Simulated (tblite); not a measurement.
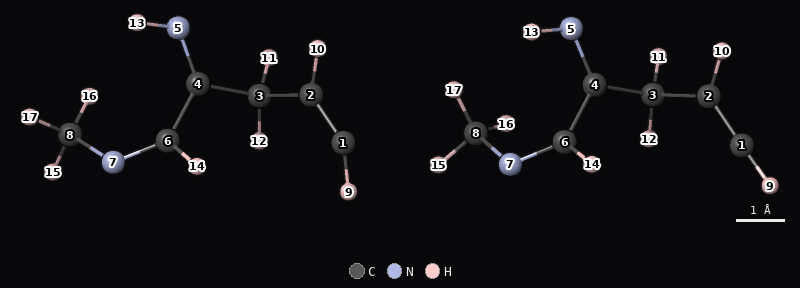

Two geometries of C$_{6}$H$_{9}$N$_{2}$ (multiplicity 2), drawn at one scale. One is the start of a relaxation, the other its converged end. The picture is a ball-and-stick view, seen at a tilt.

Method: GFN2-xTB geometry optimisation, gas phase (tblite 0.8.0). 

> Which geometry has the lower energy?

The left one is the relaxed one. The largest move after the best rigid fit is that of H17, 0.86 Å. By element the largest moves are H 0.86 Å, N 0.29 Å, C 0.26 Å. Some distances before and after: C4–N5 1.310 → 1.265 Å, C6–N7 1.292 → 1.258 Å, N7–C8 1.463 → 1.431 Å, C2–C3 1.514 → 1.539 Å. Among the angles between lasting bonds that change: C2–C1–H9 178.9° → 141.5°, C4–N5–H13 109.4° → 115.2°, N5–C4–C6 121.3° → 126.1°. Among other motions, groups turn about N7–C8 by about 40°. The energy falls by 36.0 kJ/mol in 117 geometry steps. Cost: 0.72 s on 1 thread of Arm Neoverse V1 (shared host).
